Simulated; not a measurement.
# CO on Ir(111), fcc start, 2x2 cell: work function, bands and core levels

Wanted: core-level shifts and unfolded surface bands for CO on Ir(111), fcc start, 2x2 cell.

Calculated with an electronic-structure code; DFT, PBE, plane-wave PAW, scalar-relativistic; PAW set soft_1, in the first sound run; inputs show where later runs differ.

### 1. Starting point

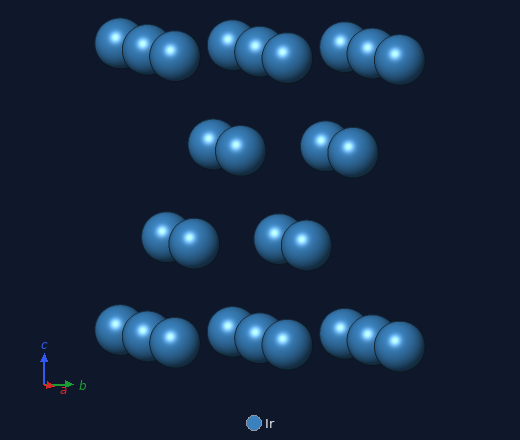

Start, viewed from the side, with the c axis up; iridium blue. 2×2×1 cells are drawn. Some periodic images of atoms are drawn too.

The cell holds 4 atoms: 4 Ir. Its edges and angles: a = 2.737 Å, b = 2.737 Å, c = 21.703 Å, α = 90.0°, β = 90.0°, γ = 60.0°. It derives from Ir. Vacuum lies along c.

### 2. The clean face

The clean face is the reference for what the added atoms change.

File input.yaml:

```yaml
crystal:
  lattice:
    - [2.7365032432, 0.0, 0.0]
    - [1.3682516216, 2.3698813261, 0.0]
    - [0.0, 0.0, 21.7030366253]
  atoms:
    - { symbol: Ir, position: [0.0, 0.0, 0.654426239] }
    - { symbol: Ir, position: [0.666666667, 0.666666667, 0.551475413] }
    - { symbol: Ir, position: [0.333333333, 0.333333333, 0.448524587] }
    - { symbol: Ir, position: [0.0, 0.0, 0.345573761] }
kpoints:
  mp_grid: { grid: [18, 18, 1] }
scf:
  occupations: { method: fermi_dirac, width: 0.05 }
  n_extra_bands: 12
hamiltonian:
  xc: pbe
  pseudopotentials: { kind: paw, paw: { folder: soft_1 } }
output:
  forces: true
  write_potential: true
  volumetric_format: []
  dos:
    projected: true
    de: 0.05
    e_range: [-30, 12]
    method: { smearing: { sigma: 0.1, scheme: gaussian } }
efield:
  axis: 3
  dipole_correction: true
relax:
  f_tol: 0.03
  max_steps: 50
  constraints: [{ sites: [2, 3] }]
```

Command:

```sh
$ dft run input.yaml --threads 8 --pin off --max-ram 40960MiB --backend cuda --events-out ev --progress --plain --runs-dir out
```

Numbers of over 12 decimals in the logs are rounded to 6 here.

The log of the run:

```text
The last accepted step is kept in <dir> (removed where the run ends without a failure and the disk answers)
scf.n_extra_bands = 12 over 34 filled bands (N_el = 68.0): the run solves 46 bands
Engine: dft, aarch64-unknown-linux-gnu
Pseudopotentials: kind: paw
Pseudopotential: Ir, paw, valence charge 17, recommended cutoff 420 eV (normal), soft_1/Ir.paw
Functional definition: PBE
  parameter kappa = 0.804
  parameter beta = 0.066725
  exchange = pbe_x(kappa = kappa, mu = beta*pi^2/3)
  correlation = pbe_c(beta = beta)
[...]
Crystal: 4 atoms, lattice volume = 140.748 Å³
Basis set: ecut = 420 eV, 2743 PW (Γ), exchange–correlation on 40×40×300 points (8 copies of the dense FFT grid, shifted against one another)
Bands: 46, of which v1, the nominal top of the filled ones, is band 34 counted from 1 (33 counted from 0)
Symmetry: 6 space group operations
k-points: 37 of 324 (time reversal used)
Non-local potential: Ir, projectors of the file, l = 0: 3, l = 1: 2, l = 2: 2, l = 3: 1
PAW form: soft (Blöchl's): semilocal exchange-correlation on the pseudo side does not see the compensation charge
PAW one-centre angular grid: Ir, 590 points (default); XC on 64 Gauss nodes
Initial density: superposition of atomic densities (neutral atoms: chi_scale 0, normalization atom)
Initial wavefunctions: pseudopotential atomic-orbital guess
[...]
Functional: x = pbe(κ = 0.804, μ = 0.219515), c = pbe(β = 0.066725)
iter 1 solved again at ethr=2.62e-3 eV; its pass at ethr=3.10e-3 eV (dr2=1.78e0 eV) is discarded
SCF iter   1: F=—  HF=-47745.945441 eV  |F-HF|=—  |Δ(HF+E_count)|=         —  Δρ=3.22e-2  dr2=1.79e0  ethr=2.62e-3  p=0.000 e·Å  D=3.33e-13 V/Å  ΔV_dip=-0.00 eV  dr2_dipole=2.85e-9  V_vac-E_F(+/−)=6.54/6.54 eV  ⟨swp⟩=2.0  Hψ=10442  notcnv=0
efield: sawtooth ramp at fractional position 0.9500 (placed from the atoms, in the widest stretch of the axis that holds none; the zero of the levels goes with the place), width 0.1000; the density the first Hamiltonian is built on has a dipole p = 0.000 e·Å; the dipole correction subtracts the counter field D = 3.33e-13 V/Å, which shifts the + side's vacuum level by -0.00 eV against the − side's; the planar-averaged density in the ramp window peaks in size at 8.8e-7 e/Å³
preconditioner: auto → LDOS  [metal: Δε(μ)=0.026 eV  Ē_g=8.991 eV  σ=0.050 eV  W_gap=0.13  n_scr=16 (ndim 8)  ℏωp=18.8 eV  f_vac=0.521  D(μ)=4.60/eV (n_scr^D=16)  β→1.0]
SCF iter   2: F=—  HF=-47746.014539 eV  |F-HF|=—  |Δ(HF+E_count)|=   6.91e-2  Δρ=2.68e-2  dr2=1.91e0  ethr=2.62e-3  p=-0.000 e·Å  D=-2.75e-5 V/Å  ΔV_dip=0.00 eV  dr2_dipole=2.10e-8  V_vac-E_F(+/−)=5.19/5.19 eV  ⟨swp⟩=3.7  Hψ=4745  notcnv=0  defer=77
[...]
SCF iter   7: F=-47745.500454 eV  HF=-47745.500454 eV  |F-HF|=5.82e-8  |Δ(HF+E_count)|=   4.33e-5  Δρ=4.25e-5  dr2=4.79e-6  ethr=3.31e-8  p=0.000 e·Å  D=2.45e-7 V/Å  ΔV_dip=-0.00 eV  dr2_dipole=9.85e-12  V_vac-E_F(+/−)=5.51/5.51 eV  ⟨swp⟩=20.8  Hψ=18362  notcnv=0
SCF 1 converged in 7 iterations: F = -47745.500454 eV  dr2 = 4.79e-6
  greatest PAW one-centre occupation: 1.000 electrons in one spin orbital (limit 2), on the Ir atom at site 2 (counted from 0), in its partial waves of l = 0
relax step   1: F+E_penalty+E_count = -47745.50045448 eV  Δ(F+E_penalty+E_count) = +0.000e0 eV  max|allowed force component| = 4.423e-1 eV/Å  Δτ_max = 0.0000 Å  (7 SCF iters, dr2 threshold 2.25e-5 eV, accepted)
[...]
iter 1 solved again at ethr=2.08e-3 eV; its pass at ethr=3.10e-3 eV (dr2=1.41e0 eV) is discarded
SCF iter   1: F=—  HF=-47745.498567 eV  |F-HF|=—  |Δ(HF+E_count)|=         —  Δρ=1.20e-2  dr2=1.40e0  ethr=2.08e-3  p=0.000 e·Å  D=2.92e-7 V/Å  ΔV_dip=-0.00 eV  dr2_dipole=6.69e-1  V_vac-E_F(+/−)=5.49/5.49 eV  ⟨swp⟩=1.2  Hψ=6968  notcnv=0  defer=42
efield: sawtooth ramp at fractional position 0.9500 (handed on by an earlier solve), width 0.1000; the density the first Hamiltonian is built on has a dipole p = 0.000 e·Å; the dipole correction subtracts the counter field D = 2.92e-7 V/Å, which shifts the + side's vacuum level by -0.00 eV against the − side's; the planar-averaged density in the ramp window peaks in size at 4.8e-6 e/Å³
[...]
SCF 2 converged in 6 iterations: F = -47745.469826 eV  dr2 = 9.12e-6
[...]
relax step   2: F+E_penalty+E_count = -47745.46982553 eV  Δ(F+E_penalty+E_count) = +3.063e-2 eV  max|allowed force component| = 9.028e-1 eV/Å  Δτ_max = 0.1948 Å  (6 SCF iters, dr2 threshold 1.22e-5 eV, rejected (line search))
[...]
SCF 3 converged in 8 iterations: F = -47745.516867 eV  dr2 = 3.88e-8
relax step   3: F+E_penalty+E_count = -47745.51686712 eV  Δ(F+E_penalty+E_count) = -1.641e-2 eV  max|allowed force component| = 4.643e-2 eV/Å  Δτ_max = 0.0817 Å  (8 SCF iters, accepted)
[...]
SCF 4 converged in 5 iterations: F = -47745.516983 eV  dr2 = 7.53e-8
relax step   4: F+E_penalty+E_count = -47745.51698335 eV  Δ(F+E_penalty+E_count) = -1.162e-4 eV  max|allowed force component| = 5.029e-3 eV/Å  Δτ_max = 0.0059 Å  (5 SCF iters, accepted)
[...]
SCF converged after 5 iterations
Free energy (F): -47745.516983 eV
Harris-Foulkes:  -47745.516983 eV  (|F-HF|=1.72e-8)
Internal energy: -47745.480452 eV  (E = F + TS)
E sigma→0 (E₀):  -47745.498718 eV
Entropy (-TS):   -0.036532 eV (-9.133 meV/atom)
Fermi energy:    7.055951 eV
Dipole field:    D = 0.001014 V/Å  (p = 0.000789 e·Å, saw-weighted, corrected)
Work function:   Φ+ = 5.4822 eV   Φ− = 5.5042 eV
Levels:          The Fermi level and band energies are counted from a zero that moves with the ramp; work functions are not
--- Per-component energies (eV) ---
  E_band       = -1579.831517
  E_kinetic    = 2152.587361
  E_local      = -88832.108194  (includes V_loc(G=0)·N_el)
  E_nonlocal   = 759.738038
  E_hartree    = 43241.618977
  E_xc         = -917.114173
  E_vxc        = -1021.445909  (∫ρ·V_xc dr)
  E_paw        = -37060.313896  (= ΣΔE_a)
  E_vpaw       = -1121.837508  (= ΣTr[D̂ρ^β])
  E_aug_tail   = 0.001425  (compensation charges beyond the density's cutoff)
  E_efield     = 0.000000  (sawtooth field / dipole correction)
  E_vefield    = 0.001938  (∫n·V_field dr)
  E_ewald      = 32910.110010
  E_smearing   = -0.036532  (= −TS)
  E_closure    = 0.000000  (closes the sum)
  Σ components = -47745.516983   (vs F -47745.516983, Δ=0.00e0)
--- Forces (eV/Å), atoms counted from 1 ---
  atom   1  Ir    -0.00000000     0.00000000     0.00239168
  atom   2  Ir    -0.00000000     0.00000000    -0.00502946
  atom   3  Ir    -0.00000000     0.00000000    -0.36962303
  atom   4  Ir     0.00000000    -0.00000000     0.37224675
  max |Σ_I F_I| component: 1.41e-5 eV/Å
--- Band table (eV; the first three rows and the last of 37) ---
  k-point 0: bands = [... 30 lower, 4.2232, 5.8535, 5.8535, 6.2097, 6.2097, 6.3953, 7.1369, 7.1369, ... 8 higher]
  k-point 1: bands = [... 30 lower, 4.3113, 5.7359, 5.7649, 6.0119, 6.2469, 6.3251, 6.7263, 7.1360, ... 8 higher]
  k-point 2: bands = [... 30 lower, 4.5674, 5.4788, 5.5355, 5.6234, 6.0069, 6.2816, 6.7583, 7.1348, ... 8 higher]
  k-point 36: bands = [... 30 lower, 5.7504, 5.7985, 6.8732, 7.3539, 7.4629, 7.4671, 12.4661, 12.5735, ... 8 higher]
--- Relaxed structure (4 steps of the walk, 3 accepted, 0 SCFs on fresh bases) ---
  F+E_penalty+E_count = -47745.51698335 eV   max|allowed force component| = 5.029e-3 eV/Å
  atoms:
    - { symbol: Ir, position: [0, 0, 0.650933] }
    - { symbol: Ir, position: [0.666667, 0.666667, 0.549789] }
    - { symbol: Ir, position: [0.333333, 0.333333, 0.448525] }
    - { symbol: Ir, position: [0.0, 0.0, 0.345574] }
```

The job ended after 3.1 s (1 × NVIDIA GB200 with 8 threads of Arm Neoverse V2, shared host; peak memory 1.2 GiB).

The steps of the relaxation:

```
step  energy less that of the first step (eV)  largest force component (eV/Å)
   1                                   0.0000                          0.4423
   2                                   0.0306                          0.9028
   3                                  -0.0164                          0.0464
   4                                  -0.0165                          0.0050
```

Relaxation step 2 was tried and not accepted.

The run keeps the 6 symmetry operations that it works with, so distortions that break them were not tested.

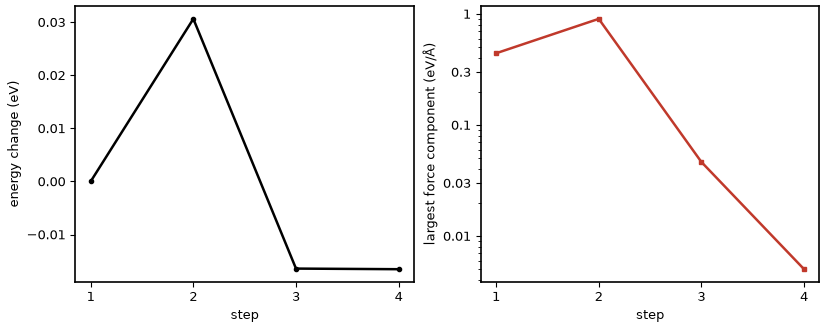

Energy and largest force along the relaxation.

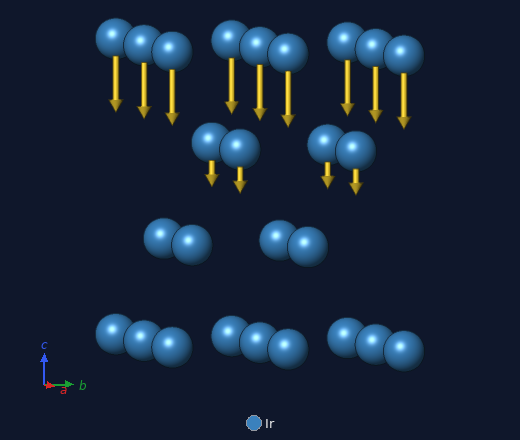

Displacements in the relaxation, exaggerated; the longest in the cell stands for 0.08 Å. 2×2×1 cells are drawn. Some periodic images of atoms are drawn too.

The atoms that moved most (Å):

```
atom     dx     dy      dz  length
 Ir1  0.000  0.000  -0.076   0.076
 Ir2  0.000  0.000  -0.037   0.037
```

The relaxed structure:

```xyz
4
Lattice="2.7365 0.0000 0.0000 1.3683 2.3699 0.0000 0.0000 0.0000 21.7030" Properties=species:S:1:pos:R:3
Ir    0.0000    0.0000   14.1272
Ir    2.7365    1.5799   11.9321
Ir    1.3683    0.7900    9.7343
Ir    0.0000    0.0000    7.5000
```

This step gave:

| Item | Value |
| --- | --- |
| free energy | -47745.5170 eV |
| energy at zero smearing | -47745.4987 eV |
| smearing term TS | 0.03653 eV |
| Fermi energy | 7.056 eV |
| symmetry operations | 6 |
| zero of energy | Fermi level |
| share of occupied states in no projected shell | 0.0215 of the occupied states in the window |
| DOS at the Fermi level | 4.482 states/eV/cell |
| work function, upper face | 5.482 eV |
| work function, lower face | 5.505 eV |

This run's widths, added to any smearing of the DOS itself: Gaussian 0.15 eV, Lorentzian 0.05 eV plus 0.08 an eV of depth. The intensity by binding energy, zero at the Fermi level; values in % of the maximum within 13 eV:

```
binding energy (eV)  21.2 eV  60 eV  1486.7 eV  8047.8 eV  9251.7 eV
                 -1     1.68   1.64       1.69       1.72       1.72
                  0     31.8   31.6       31.7       31.8       31.9
                  1     83.2   82.8       83.1       83.8       84.0
                  2     89.7   88.1       89.9       90.2       90.3
                  3     99.0   99.4       98.5       98.7       98.8
                  4     74.2   71.3       74.7       75.1       75.2
                  5     62.0   58.9       62.5       62.8       62.8
                  6     54.2   50.4       55.7       58.4       59.1
                  7     33.2   29.8       35.1       39.6       40.7
                  8     8.45   7.64       9.67       13.0       13.9
                  9     2.76   2.50       3.44       5.41       5.93
                 10     1.38   1.26       1.76       2.89       3.18
                 11    0.837  0.777      0.945       1.25       1.33
                 12        -  0.543      0.626      0.748      0.780
```

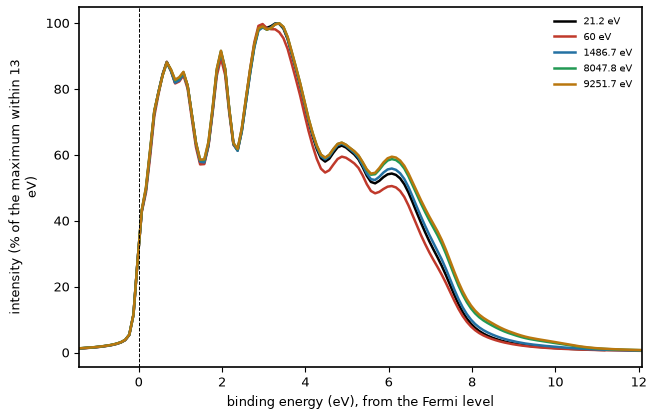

Intensity against binding energy.

The planar mean, electrostatic potential oscillates, so the rows of the table below give means over windows of 2 Å about each position, cut where the curve ends. Its maxima inside the range that stand out by 2 % of the span (Å: eV): 8.5: -1.65, 10.9: -2.15, 13.0: -1.93. Its minima: 7.5: -24.8, 9.7: -25.2, 11.9: -25.1, 14.2: -24.7.

From the Fermi level. Table of planar mean, electrostatic potential by z; means over each step:

```
z (Å)  planar mean, electrostatic potential (eV)
    0                                       5.50
    2                                       5.50
    4                                       5.49
    6                                       1.46
    8                                      -13.3
   10                                      -14.7
   12                                      -15.0
   14                                      -14.3
   16                                       4.04
   18                                       5.48
   20                                       5.48
```

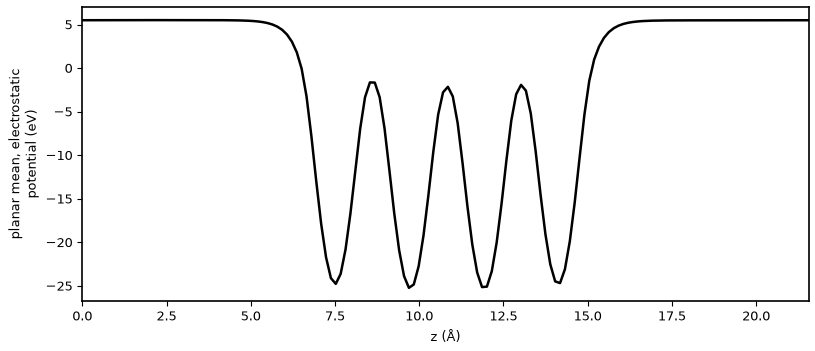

Planar mean, electrostatic potential, plotted against z.

The spectra weight each projected shell by its atomic cross section (Dirac–Hartree–Slater) and angular factor, for linear light with the analyser at 30° from the polarisation. Broadening, on top of any smearing of the DOS itself: a Gaussian of 0.15 eV and a Lorentzian of 0.05 eV plus 0.08 times the binding energy (full widths), Fermi edge at 300 K. Each atom is damped by exp[−depth/(λ cos θ)], θ = 45° from the normal, λ from the universal curve. Curves are cut 10 eV under the photon energy, above any shell that the free atom's threshold puts out of reach, or at the lower edge of the window: 11.2 eV at 21.2 eV, 12.1 eV at 60 eV, 12.1 eV at 1486.7 eV, 12.1 eV at 8047.8 eV and 12.1 eV at 9251.7 eV. Dipole terms alone, which is rough above 3 keV; no background, satellites or final-state effects.

Share of each shell in the spectrum's area (%), by photon energy:

```
shell  21.2 eV  60 eV  1486.7 eV  8047.8 eV  9251.7 eV
Ir 6s      0.2    0.1        2.0        6.9        8.2
Ir 5d     99.3   99.8       97.9       92.6       91.3
```

At the Fermi level the DOS is 4.48 states/eV a cell, and on the broadened curves Ir 5d holds 94 % of the total there.

[end of part 1 of 4]

[Logs are printed without paths, hosts, clocks, repeated set-up lines and the standing remarks that a program may print on its own settings, such as how far it seeks lower states.]

[Hosts, paths, dates, database ids (printed as entryN), source tags and the programs' standing remarks are cut or masked in the printed files.]

[Maps of the electrostatic potential energy from the program leave out the sawtooth potential of an applied field or a dipole correction, so their vacuum need not be flat; work functions include it.]
